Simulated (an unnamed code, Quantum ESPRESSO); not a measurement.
# Evanescent states of SrHfO3, cubic perovskite type, lattice constant set to 3.915 Å, part 4 of 4

Wanted: the complex band structure of SrHfO3, cubic perovskite type, lattice constant set to 3.915 Å, as for a tunnel barrier.

Quantum ESPRESSO 7.5; plane-wave DFT, LDA, JTH PAW pseudopotentials; cross-check by the unnamed code with PAW datasets.

So far. Step 2 (Ground state): The run needed 11 iterations to bring the estimated error under 1e-09 Ry.

The structure was built from a prototype and need not be the compound's stable phase.

## 6. The same in the unnamed code

As a check, the same structure is run in the unnamed code.

Level of this step: plane-wave DFT, LDA, unnamed-code PAW (unnamed code).

File input.yaml:

```yaml
crystal:
  lattice:
    - [3.915, 0.0, 0.0]
    - [0.0, 3.915, 0.0]
    - [0.0, 0.0, 3.915]
  atoms:
    - { symbol: Sr, position: [0.0, 0.0, 0.0] }
    - { symbol: O, position: [0.5, 0.5, 0.0] }
    - { symbol: Hf, position: [0.5, 0.5, 0.5] }
    - { symbol: O, position: [0.5, 0.0, 0.5] }
    - { symbol: O, position: [0.0, 0.5, 0.5] }
kpoints:
  mp_grid: { grid: [6, 6, 6] }
hamiltonian:
  xc: lda
scf:
  occupations: { method: fixed }
  convergence: { dr2_threshold: 1.0e-09 }
output:
  transmission:
    leads: [[0, 0]]
    kpoints: [[0, 0], [0.5, 0], [0.5, 0.5], [0.25, 0]]
    e_range: [-2.04, 4.93]
    de: 0.17
```

The run is started by

```
$ dft run input.yaml --threads 2 --pin off --max-ram 4096MiB --backend cpu --events-out ev --progress --plain --runs-dir out
```

Numbers of over 12 decimals in the logs are rounded to 6 here.

Output:

```text
Engine: dft, x86_64-unknown-linux-gnu
Pseudopotentials: kind: paw
Pseudopotential: Sr, paw, valence charge 10, recommended cutoff 420 eV (normal), Sr.paw
Pseudopotential: O, paw, valence charge 6, recommended cutoff 420 eV (normal), O.paw
Pseudopotential: Hf, paw, valence charge 26, recommended cutoff 420 eV (normal), Hf.paw
Functional definition: SPW92
  exchange = slater_x
  correlation = pw_c
Crystal: 5 atoms, lattice volume = 60.006 Å³
Basis set: ecut = 420 eV, 1189 PW (Γ)
Bands: 33, of which v1, the nominal top of the filled ones, is band 27 counted from 1 (26 counted from 0)
Symmetry: 48 space group operations
Space group: Pm-3m (ITA 221), of the structure as read, at distance tolerance 3.9e-5 Å
k-points: 20 of 216
Non-local potential: Sr, projectors of the file, l = 0: 3, l = 1: 2, l = 2: 2
Non-local potential: O, projectors of the file, l = 0: 2, l = 1: 2, l = 2: 1
Non-local potential: Hf, projectors of the file, l = 0: 3, l = 1: 2, l = 2: 2, l = 3: 3
PAW form: soft (Blöchl's): semilocal exchange-correlation on the pseudo side does not see the compensation charge
PAW frozen core: Sr, regenerated for the run's functional, and the local potential with it (the file was generated under x = pbe(κ = 0.804, μ = 0.219515), c = pbe(β = 0.066725))
PAW frozen core: O, regenerated for the run's functional, and the local potential with it (the file was generated under x = pbe(κ = 0.804, μ = 0.219515), c = pbe(β = 0.066725))
PAW frozen core: Hf, regenerated for the run's functional, and the local potential with it (the file was generated under x = pbe(κ = 0.804, μ = 0.219515), c = pbe(β = 0.066725))
PAW one-centre angular grid: Sr, 110 points (default); XC on 64 Gauss nodes
PAW one-centre angular grid: O, 110 points (default); XC on 64 Gauss nodes
PAW one-centre angular grid: Hf, 590 points (default); XC on 64 Gauss nodes
Initial density: superposition of atomic densities (neutral atoms: chi_scale 0, normalization atom), corrected by the library's trained network
Initial wavefunctions: pseudopotential atomic-orbital guess
Functional: x = slater, c = lda
SCF iter   1: F=—  HF=-20596.004321 eV  |F-HF|=—  |Δ(HF+E_count)|=         —  Δρ=1.86e-2  dr2=1.81e-1  ethr=1.77e-3  ⟨swp⟩=5.2  Hψ=2465  notcnv=0  defer=48
preconditioner: auto → Resta (q_TF=auto, 2.681 Å⁻¹)  ε∞=4.6  [insulator: Δε(μ)=3.390 eV  Ē_g=18.203 eV  n_scr=18 (ndim 8)  ℏωp=34.6 eV  f_vac=0.007  ε∞_Penn≈4.6]
SCF iter   2: F=—  HF=-20595.957643 eV  |F-HF|=—  |Δ(HF+E_count)|=   4.67e-2  Δρ=4.56e-3  dr2=3.78e-3  ethr=3.35e-4  ⟨swp⟩=2.1  Hψ=1107  notcnv=0  defer=72
SCF iter   3: F=—  HF=-20595.956919 eV  |F-HF|=—  |Δ(HF+E_count)|=   7.24e-4  Δρ=2.31e-3  dr2=1.49e-3  ethr=6.99e-6  ⟨swp⟩=2.0  Hψ=1005  notcnv=0  defer=76
SCF iter   4: F=—  HF=-20595.956706 eV  |F-HF|=—  |Δ(HF+E_count)|=   2.13e-4  Δρ=6.92e-4  dr2=1.61e-4  ethr=2.77e-6  ⟨swp⟩=2.0  Hψ=1166  notcnv=0  defer=67
SCF iter   5: F=—  HF=-20595.956572 eV  |F-HF|=—  |Δ(HF+E_count)|=   1.34e-4  Δρ=1.45e-4  dr2=7.63e-6  ethr=2.99e-7  ⟨swp⟩=2.2  Hψ=1099  notcnv=0  defer=46
SCF iter   6: F=—  HF=-20595.956577 eV  |F-HF|=—  |Δ(HF+E_count)|=   4.93e-6  Δρ=3.75e-5  dr2=9.30e-7  ethr=1.41e-8  ⟨swp⟩=2.0  Hψ=1061  notcnv=0  defer=34
SCF iter   7: F=—  HF=-20595.956573 eV  |F-HF|=—  |Δ(HF+E_count)|=   3.67e-6  Δρ=6.81e-6  dr2=4.50e-8  ethr=1.72e-9  ⟨swp⟩=2.0  Hψ=1169  notcnv=0  defer=34
SCF iter   8: F=-20595.956573 eV  HF=-20595.956573 eV  |F-HF|=1.35e-10  |Δ(HF+E_count)|=   1.50e-8  Δρ=1.45e-6  dr2=9.57e-10  ethr=1.85e-12  ⟨swp⟩=10.1  Hψ=3312  notcnv=0
SCF 1 converged in 8 iterations: F = -20595.956573 eV  dr2 = 9.57e-10
  greatest PAW one-centre occupation: 0.998 electrons in one spin orbital (limit 2), on the Hf atom at site 2 (counted from 0), in its partial waves of l = 3
transmission: 7 of 28 steps passed
transmission: 14 of 28 steps passed
transmission: 21 of 28 steps passed
transmission: 28 of 28 steps passed
SCF converged after 8 iterations
Free energy (F): -20595.956573 eV
Harris-Foulkes:  -20595.956573 eV  (|F-HF|=1.35e-10)
Internal energy: -20595.956573 eV  (E = F + TS)
E sigma→0 (E₀):  -20595.956573 eV
Fermi energy:    13.078036 eV
--- Per-component energies (eV) ---
  E_band       = 5.174149
  E_kinetic    = 1212.579576
  E_local      = -7839.320142  (includes V_loc(G=0)·N_el)
  E_nonlocal   = -871.298388
  E_hartree    = 3485.860046
  E_xc         = -694.352007
  E_vxc        = -718.040734  (∫ρ·V_xc dr)
  E_paw        = -9730.782909  (= ΣΔE_a)
  E_vpaw       = 1249.525429  (= ΣTr[D̂ρ^β])
  E_aug_tail   = 0.007482  (compensation charges beyond the density's cutoff)
  E_ewald      = -6161.692373
  E_core_change = 3.042142  (= ΣΔE_core)
  E_smearing   = -0.000000  (= −TS)
  E_closure    = -0.000000  (closes the sum)
  Σ components = -20595.956573   (vs F -20595.956573, Δ=0.00e0)
--- Band table (eV; the first three rows and the last of 20) ---
  k-point 0: bands = [... 23 lower, 11.7290, 13.0780, 13.0780, 13.0780, 16.7557, 16.7557, 16.7557, 17.9560, ... 2 higher]
  k-point 1: bands = [... 23 lower, 11.4815, 12.0335, 13.0009, 13.0009, 16.9038, 17.5749, 17.5749, 18.4007, ... 2 higher]
  k-point 2: bands = [... 23 lower, 10.8885, 11.0546, 12.9243, 12.9243, 17.2636, 19.2670, 19.2670, 19.4316, ... 2 higher]
  k-point 19: bands = [... 23 lower, 8.9419, 12.8970, 12.8970, 12.8970, 19.6343, 19.6343, 19.6343, 22.3466, ... 2 higher]
--- Transmission ---
  basis      : 137 plane waves across, 7 finite elements along
  points     : 4, as listed
  energies   : 42 from -2.040000 to 4.930000 eV about the Fermi level, 0.170000 eV apart; the leads are filled to 1.838845 eV, and channels, transmission and decay are at 1.870000 eV
  crystal 0  : Sr1O3Hf1, at the sites [0, 0], period 3.9150 Å: whole cells are its period
    offset         : up to 0.0000 Å between an atom of the period and one for which it stands
    channels       : 0.000000e0 a spin
    conductance    : none, the energies end too early or step too widely for 300 K: set another output.transmission.e_range or a lower de, or, where they end at an eighth of basis.ecutwfc, a higher one
    slowest decay  : 0.2721 /Å at (0.0000, 0.0000)
```

Wall time 13 s (2 threads of Intel Xeon 6975P-C (Granite Rapids), shared host); peak memory 0.49 GiB; 17 s of CPU time.

This step gave:

```
free energy                                      : -20595.9566 eV
gap by band count                                : 3.678 eV
symmetry operations                              : 48
slowest decay at the grid energy nearest mid-gap : 0.2721 Å⁻¹
peak of the smallest κ at the zone centre        : 0.287 Å⁻¹
energy of the peak at the zone centre            : 2.21 eV
peak of the smallest κ at (1/2, 0)               : 0.3246 Å⁻¹
peak of the smallest κ at (1/4, 0)               : 0.3093 Å⁻¹
valence top, on the run's zero                   : 13.08 eV
```

K across = (0, 0) in the cell's reciprocal vectors; values within 0.0025 1/Å of each other count once, columns are sorted by size at each energy, a dash where no further value was kept. Im kz of the slowest decaying states against energy, zero at the highest filled level of the SCF mesh:

```
energy (eV)  decay 1 (Å⁻¹)  decay 2 (Å⁻¹)  decay 3 (Å⁻¹)
     -2.040          0.118          0.207          0.918
     -1.530          0.310          0.509          0.889
     -1.020          0.228          0.262          0.399
     -0.510          0.348          0.374          0.452
      0.000        0.00997         0.0317          0.429
      0.510          0.160          0.307          0.457
      1.020          0.216          0.328          0.470
      1.530          0.254          0.324          0.470
      2.040           0.28          0.303          0.459
      2.550          0.266          0.299          0.439
      3.060          0.207          0.310          0.407
      3.570         0.0901          0.221          0.313
      4.080          0.296          0.301          0.341
      4.420         0.0205          0.231          0.256
```

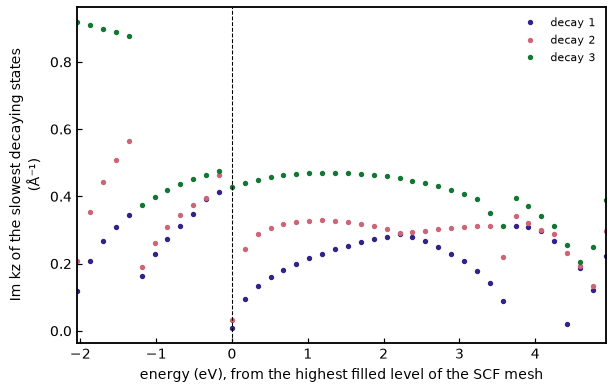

Im kz of the slowest decaying states against energy.

K across = (0, 0) in the cell's reciprocal vectors. Table of Re kz of states that move upwards by energy, zero at the highest filled level of the SCF mesh:

```
energy (eV)  channel 1 (Å⁻¹)  channel 2 (Å⁻¹)  channel 3 (Å⁻¹)  channel 4 (Å⁻¹)
     -2.040           -0.547           -0.458           -0.442           -0.442
     -1.530           -0.349           -0.223           -0.188           -0.188
     -1.020           -0.263                -                -                -
     -0.510           -0.175                -                -                -
      0.000                -                -                -                -
      0.510                -                -                -                -
      1.020                -                -                -                -
      1.530                -                -                -                -
      2.040                -                -                -                -
      2.550                -                -                -                -
      3.060                -                -                -                -
      3.570                -                -                -                -
      4.080            0.182            0.182            0.462                -
      4.420            0.253            0.253                -                -
```

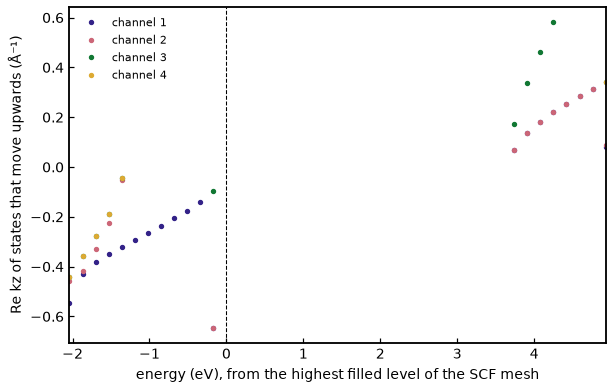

Re kz of states that move upwards against energy.

K across = (1/2, 0) in the cell's reciprocal vectors; values within 0.0025 1/Å of each other count once, columns are sorted by size at each energy, a dash where no further value was kept. Im kz of the slowest decaying states against energy, zero at the highest filled level of the SCF mesh:

```
energy (eV)  decay 1 (Å⁻¹)  decay 2 (Å⁻¹)  decay 3 (Å⁻¹)
     -2.040          0.233          0.295          0.431
     -1.530          0.237          0.381          0.461
     -1.020          0.445          0.589          0.619
     -0.510         0.0927          0.554          0.627
      0.000         0.1000          0.226          0.331
      0.510          0.188          0.338          0.575
      1.020          0.238          0.368          0.601
      1.530          0.273          0.373          0.612
      2.040          0.299          0.363          0.613
      2.550          0.319          0.340          0.607
      3.060          0.305          0.334          0.594
      3.570          0.252          0.345          0.575
      4.080          0.166          0.353          0.548
      4.420          0.357          0.525          0.591
```

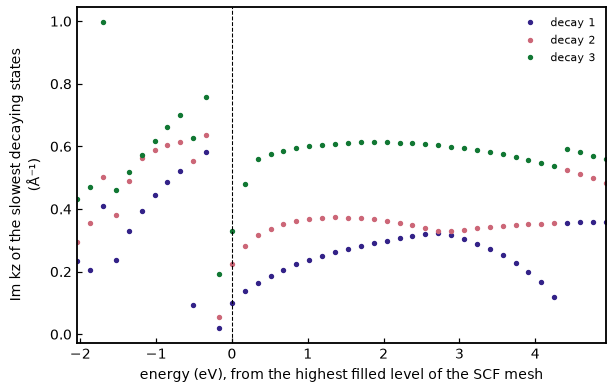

Im kz of the slowest decaying states, plotted against energy.

K across = (1/2, 1/2) in the cell's reciprocal vectors; values within 0.0025 1/Å of each other count once, columns are sorted by size at each energy, a dash where no further value was kept. Im kz of the slowest decaying states against energy, zero at the highest filled level of the SCF mesh:

```
energy (eV)  decay 1 (Å⁻¹)  decay 2 (Å⁻¹)  decay 3 (Å⁻¹)
      -2.04          0.177          0.571           1.07
      -1.70         0.0349          0.598           1.07
      -1.19          0.631           1.01           1.07
      -0.85          0.649          0.881           1.07
      -0.34         0.0935          0.397          0.672
       0.00          0.160          0.191          0.566
       0.34          0.202          0.312          0.695
       0.85          0.248          0.416          0.706
       1.19          0.271          0.462          0.712
       1.70          0.299          0.509          0.718
       2.04          0.314          0.530          0.720
       2.55          0.332          0.549          0.719
       2.89          0.342          0.553          0.717
       3.23          0.351          0.552          0.713
       3.74          0.360           0.54          0.704
       4.08          0.365          0.525          0.696
       4.59          0.370          0.493          0.680
       4.93          0.371          0.463          0.662
```

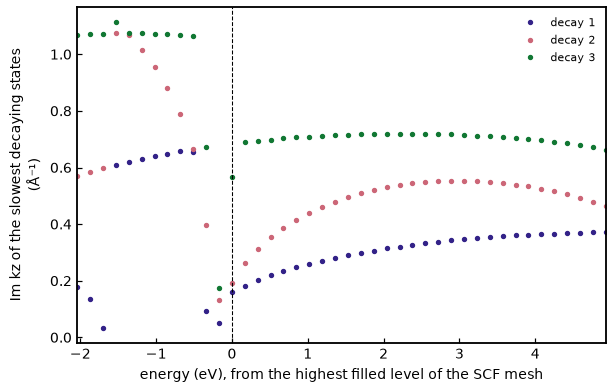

Im kz of the slowest decaying states, plotted against energy.

K across = (1/4, 0) in the cell's reciprocal vectors; values within 0.0025 1/Å of each other count once, columns are sorted by size at each energy, a dash where no further value was kept. Table of Im kz of the slowest decaying states by energy, zero at the highest filled level of the SCF mesh:

```
energy (eV)  decay 1 (Å⁻¹)  decay 2 (Å⁻¹)  decay 3 (Å⁻¹)
     -2.040          0.114          0.148          0.361
     -1.530          0.211          0.303          0.534
     -1.020         0.0358          0.438          0.449
     -0.510          0.366          0.551          0.571
      0.000          0.084          0.199          0.451
      0.510          0.181          0.323          0.484
      1.020          0.233          0.349          0.498
      1.530          0.269          0.349          0.499
      2.040          0.295          0.333          0.491
      2.550          0.303          0.315          0.474
      3.060          0.255          0.330          0.447
      3.570          0.179          0.341          0.409
      4.080          0.348          0.356          0.512
      4.420          0.309          0.350          0.460
```

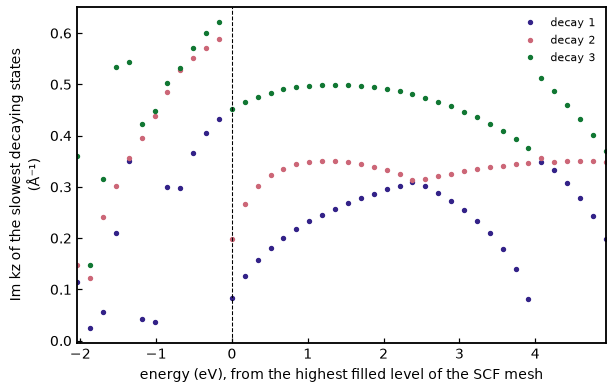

Im kz of the slowest decaying states against energy.

## 7. A check by hand

T falls as exp(−2κd). With κ = 0.275 1/Å, 10 Å of barrier pass exp(−2 × 0.275 × 10) = 0.0041 of that channel, interfaces aside.

## 8. What came out

| Quantity | Value |
| --- | --- |
| gap on the SCF mesh | 3.81 eV |
| smallest κ at mid-gap among the four k points, at the zone centre | 0.275 Å⁻¹ |
| peak of the smallest κ in the stop band at the zone centre | 0.293 Å⁻¹ |
| peak of the smallest κ in the stop band at (1/2, 0) | 0.330 Å⁻¹ |
| peak of the smallest κ in the stop band at (1/4, 0) | 0.315 Å⁻¹ |
| energy of the peak at the zone centre, over the highest filled level | 2.38 eV |
| peak at the zone centre by the unnamed code | 0.287 Å⁻¹ |

In words: With a gap of 3.81 eV on the mesh, the smallest κ at mid-gap among the four k points, at the zone centre is 0.275 Å⁻¹ (LDA, JTH PAW). For a barrier with the Fermi level at mid-gap the slowest state found, at the zone centre, loses a factor of ten in probability every 4.2 Å or so. Stop bands away from the zone centre are mostly wider than the gap, so their peaks can lie above the conduction bottom. At the zone centre pwcond's peak is 0.293 and the unnamed code's 0.287 1/Å, 2 % apart. A semilocal gap is too small, often by a third to a half and by more in narrow-gap crystals, so real barriers decay faster. Spin-orbit coupling is left out; depending on the atoms that carry the levels of interest, it can split and shift them by tenths of an eV to an eV or more.

[Logs are printed without paths, hosts, clocks, repeated set-up lines and the standing remarks that a program may print on its own settings, such as how far it seeks lower states.]

[Hosts, paths, dates, database ids (printed as entryN), source tags and the programs' standing remarks are cut or masked in the printed files.]

[Maps of the electrostatic potential energy from the unnamed code leave out the sawtooth potential of an applied field or a dipole correction, so their vacuum need not be flat; planar profiles and work functions include it.]
